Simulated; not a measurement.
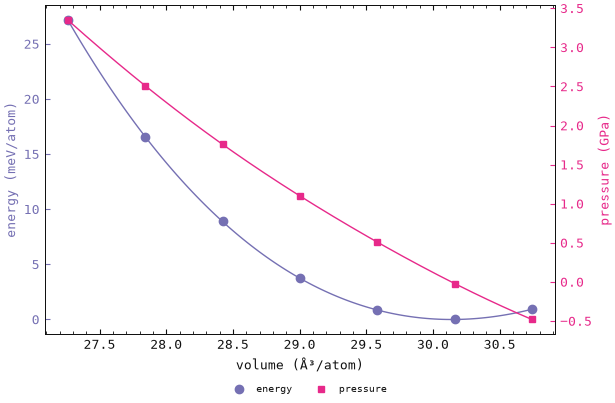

The plot gives the computed energy and pressure against volume for CdBr, space group Fm-3m (No. 225) (cell built by us, not taken from a database).

Cell as given: a = 4.345 Å, b = 4.345 Å, c = 4.345 Å, α = 60.00°, β = 60.00°, γ = 60.00°; 2 atoms.

Method: all-electron LAPW DFT, no spin polarisation; energies at scaled volumes of the given cell, shape and fractions fixed, counted from the fit's minimum, third-order Birch-Murnaghan fit. Level: PBE.

- k mesh: 8×8×8
- occupations: Fermi–Dirac
- smearing width: 0.05 eV
- potentials: all electron LAPW, scalar relativistic
- program settings: basis error eV/atom 0.0005

The numbers behind the figure:

| volume (Å³/atom) | energy (meV/atom) | pressure (GPa) |
| --- | --- | --- |
| 27.26 | 27.16 | 3.35 |
| 27.84 | 16.58 | 2.51 |
| 28.42 | 8.89 | 1.76 |
| 29.00 | 3.74 | 1.10 |
| 29.58 | 0.87 | 0.51 |
| 30.16 | 0.00 | −0.02 |
| 30.74 | 0.93 | −0.48 |

The PBE equation of state behind this (2 atoms in its input) needed 61 s of wall time on one thread of Arm Neoverse V1. The host was shared, and the program was a development build.
